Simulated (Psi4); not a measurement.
# C2H5Mg (SMILES C[CH2][Mg]): U-wB97X/def2-SVPD

Aim: the vertical doublet–quartet gap of C2H5Mg at U-wB97X/def2-SVPD, from 2 runs. 

The calculation is run with Psi4 1.11.

1 further run of the same task is left out (set aside as unsound or not needed).

## (1) The system as given

C2H5Mg: 8 atoms, total charge 0, spin state doublet. SMILES: `C[CH2][Mg]`. Geometry: relaxed at PBE0-D4/def2-TZVP.

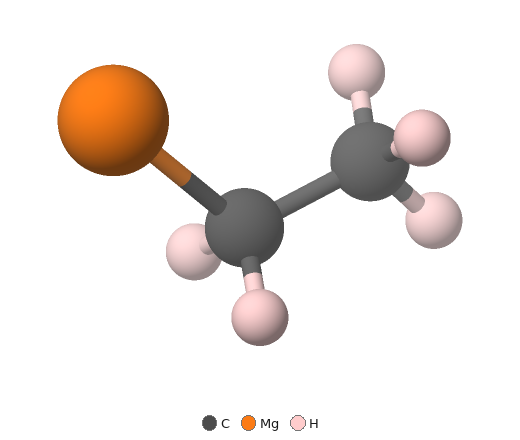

Viewed from a chosen angle; carbon dark grey, magnesium orange, hydrogen pink.

## (2) A single-point energy at U-wB97X/def2-SVPD

run.py reads:

```python
import psi4

psi4.set_memory('1600 MB')
psi4.set_num_threads(1)
psi4.core.set_output_file('output.dat', False)

mol = psi4.geometry("""
0 2
C
C 1 1.523406
Mg 2 2.143528 1 115.21368
H 1 1.097522 2 112.40423 3 179.99484
H 1 1.094394 4 106.58522 2 123.14727
H 1 1.094402 5 106.72814 4 -113.6127
H 2 1.096509 1 111.06988 5 -60.86671
H 2 1.0964 7 106.47098 1 121.04671
units angstrom
symmetry c1
""")

options = {'reference': 'uks', 'puream': True, 'e_convergence': 1e-09, 'd_convergence': 1e-08, 'scf_type': 'pk', 'dft_radial_points': 99, 'dft_spherical_points': 590, 'maxiter': 200}
psi4.set_options(options)

e_tot, wfn = psi4.energy("wb97x/def2-SVPD", return_wfn=True)
psi4.oeprop(wfn, "DIPOLE", "LOWDIN_CHARGES", "MAYER_INDICES", title="WB97X")
print(f'wb97x/def2-SVPD energy: {e_tot:.10f} Eh')
for k, v in sorted(psi4.core.scalar_variables().items()):
    print(f'{k:45s} {v:18.10f}')
```

Run with:

```sh
$ python run.py
```

output.dat:

```text
[...]
  Running in c1 symmetry.
[...]
  Nuclear repulsion =   76.807659981228866
[...]
  Multiplicity = 2
[...]
  Nalpha       = 15
  Nbeta        = 14
[...]
    Number of basis functions: 101
[...]
   @UKS iter   1:  -278.82600574648762   -4.33631e-01   6.49027e-03 DIIS/ADIIS
[...]
   @UKS iter  15:  -279.09322847771165   -7.10543e-12   4.67172e-09 DIIS
[...]
   @S^2 Observed:                7.577698404E-01
[...]
    Orbital Energies [Eh]
    ---------------------
    Alpha Occupied:
       1A    -46.845452     2A    -10.254306     3A    -10.237012
       4A     -3.220597     5A     -1.963469     6A     -1.963358
       7A     -1.958642     8A     -0.856258     9A     -0.706150
      10A     -0.533951    11A     -0.512129    12A     -0.461590
      13A     -0.433158    14A     -0.348684    15A     -0.237970
    Alpha Virtual:
      16A      0.025146    17A      0.026195    18A      0.056086
      19A      0.092999    20A      0.099034    21A      0.100718
      22A      0.135628    23A      0.166607    24A      0.182115
      25A      0.194449    26A      0.195307    27A      0.200069
[...]
  @UKS Final Energy:  -279.09322847771165
   => Energetics <=
    Nuclear Repulsion Energy =             76.8076599812288663
    One-Electron Energy =                -537.0811702444636921
    Two-Electron Energy =                 202.0414489694742883
    DFT Exchange-Correlation Energy =     -20.8611671839511068
    Empirical Dispersion Energy =           0.0000000000000000
    VV10 Nonlocal Energy =                  0.0000000000000000
    Total Energy =                       -279.0932284777116479
[...]
 Multipole Moments:
 ------------------------------------------------------------------------------------
     Multipole            Electronic (a.u.)      Nuclear  (a.u.)        Total (a.u.)
 ------------------------------------------------------------------------------------
 L = 1.  Multiply by 2.5417464519 to convert [e a0] to [Debye]
 Dipole X            :          0.0001864           -0.0001813            0.0000051
 Dipole Y            :         -5.0914258            4.9866826           -0.1047432
 Dipole Z            :          4.6698839           -4.5676152            0.1022687
 Magnitude           :                                                    0.1463900
[...]
```

On the terminal:

```text
wb97x/def2-SVPD energy: -279.0932284777 Eh
CURRENT ENERGY                                   -279.0932284777
CURRENT REFERENCE ENERGY                         -279.0932284777
DD SOLVATION ENERGY                                 0.0000000000
DFT FUNCTIONAL TOTAL ENERGY                      -279.0932284777
DFT TOTAL ENERGY                                 -279.0932284777
DFT VV10 ENERGY                                     0.0000000000
DFT XC ENERGY                                     -20.8611671840
GRID ELECTRONS ALPHA                               14.9999992896
GRID ELECTRONS BETA                                13.9999993078
GRID ELECTRONS TOTAL                               28.9999985974
NUCLEAR REPULSION ENERGY                           76.8076599812
ONE-ELECTRON ENERGY                              -537.0811702445
PCM POLARIZATION ENERGY                             0.0000000000
PE ENERGY                                           0.0000000000
SCF ITERATION ENERGY                             -279.0932284777
SCF ITERATIONS                                     15.0000000000
SCF TOTAL ENERGY                                 -279.0932284777
TWO-ELECTRON ENERGY                               202.0414489695
XC GRID RADIAL POINTS                              99.0000000000
XC GRID SPHERICAL POINTS                          590.0000000000
XC GRID TOTAL POINTS                           444816.0000000000
```

Wall time 49 s (1 thread of Intel Xeon at 2.60GHz (Ice Lake), shared host); peak memory 0.84 GiB.

## (3) The quartet at the same level

c2h5mg.xyz reads:

```xyz
8
C2H5Mg
C     -0.504000     0.584100    -0.268400
C      0.312100    -0.638400     0.131900
Mg     2.136000    -0.216800     1.176100
H     -1.426400     0.315800    -0.799200
H      0.054600     1.252400    -0.931000
H     -0.804700     1.179700     0.599100
H      0.592000    -1.230700    -0.747400
H     -0.267500    -1.303400     0.783000
```

c2h5mg_ase.py reads:

```python
import numpy as np
from ase.calculators.psi4 import Psi4
from ase.io import read

a = read('c2h5mg.xyz')
calc = Psi4(atoms=a, method='wb97x', basis='def2-SVPD', memory='1600MB', num_threads=1, charge=0, multiplicity=4, label='psi4-calc', reference='uks')
calc.psi4.set_options({'puream': True, 'e_convergence': 1e-09, 'd_convergence': 1e-08, 'scf_type': 'pk', 'dft_radial_points': 99, 'dft_spherical_points': 590, 'maxiter': 200})
a.calc = calc

print(f'energy: {a.get_potential_energy():.6f} eV')
```

Run with:

```sh
$ python c2h5mg_ase.py
```

psi4-calc.dat:

```text
[...]
  Running in c1 symmetry.
[...]
  Nuclear repulsion =   76.807664808408987
[...]
  Multiplicity = 4
[...]
  Nalpha       = 16
  Nbeta        = 13
[...]
    Number of basis functions: 101
[...]
   @UKS iter   1:  -278.80175768190884   -4.09383e-01   4.34567e-03 DIIS/ADIIS
[...]
   @UKS iter  16:  -278.93453625897604   -5.05906e-12   4.57219e-09 DIIS
[...]
   @S^2 Observed:                3.753950495E+00
[...]
    Orbital Energies [Eh]
    ---------------------
    Alpha Occupied:
       1A    -46.873533     2A    -10.351064     3A    -10.312300
       4A     -3.250578     5A     -1.993240     6A     -1.992913
       7A     -1.988605     8A     -0.942054     9A     -0.790638
      10A     -0.612518    11A     -0.591897    12A     -0.541995
      13A     -0.504242    14A     -0.456459    15A     -0.262602
      16A     -0.157729
    Alpha Virtual:
      17A      0.021081    18A      0.046889    19A      0.083208
      20A      0.091148    21A      0.091765    22A      0.108858
      23A      0.138250    24A      0.160248    25A      0.160715
[...]
  @UKS Final Energy:  -278.93453625897604
   => Energetics <=
    Nuclear Repulsion Energy =             76.8076648084089868
    One-Electron Energy =                -535.3344148485543883
    Two-Electron Energy =                 200.3984574164308299
    DFT Exchange-Correlation Energy =     -20.8062436352614810
    Empirical Dispersion Energy =           0.0000000000000000
    VV10 Nonlocal Energy =                  0.0000000000000000
    Total Energy =                       -278.9345362589760953
[...]
 Multipole Moments:
 ------------------------------------------------------------------------------------
     Multipole            Electronic (a.u.)      Nuclear  (a.u.)        Total (a.u.)
 ------------------------------------------------------------------------------------
 L = 1.  Multiply by 2.5417464519 to convert [e a0] to [Debye]
 Dipole X            :          4.1899852           -5.8789063           -1.6889211
 Dipole Y            :         -0.7802552            0.6971001           -0.0831551
 Dipole Z            :          2.3160460           -3.2684282           -0.9523822
 Magnitude           :                                                    1.9407218
[...]
```

Standard output:

```text
energy: -7590.195342 eV
```

Run time: 53 s. Hardware: 1 thread of Intel Xeon at 2.60GHz (Ice Lake), shared host; peak memory 0.86 GiB.

## (4) Results

At U-wB97X/def2-SVPD:

| quantity | value |
| --- | --- |
| doublet: total energy | -279.09323 Eh |
| doublet: dipole moment | 0.37 D |
| doublet: HOMO energy (highest over α and β) | -6.48 eV |
| doublet: LUMO energy (lowest over α and β) | -1.03 eV |
| doublet: ⟨S²⟩ | 0.758 |
| quartet: total energy | -278.93454 Eh |
| quartet: dipole moment | 4.93 D |
| quartet: HOMO energy (highest over α and β) | -4.29 eV |
| quartet: LUMO energy (lowest over α and β) | -3.20 eV |
| quartet: ⟨S²⟩ | 3.754 |
| vertical energy of the quartet above the doublet | 4.318 eV |

At this shape the quartet lies 4.32 eV (417 kJ/mol) above the doublet.
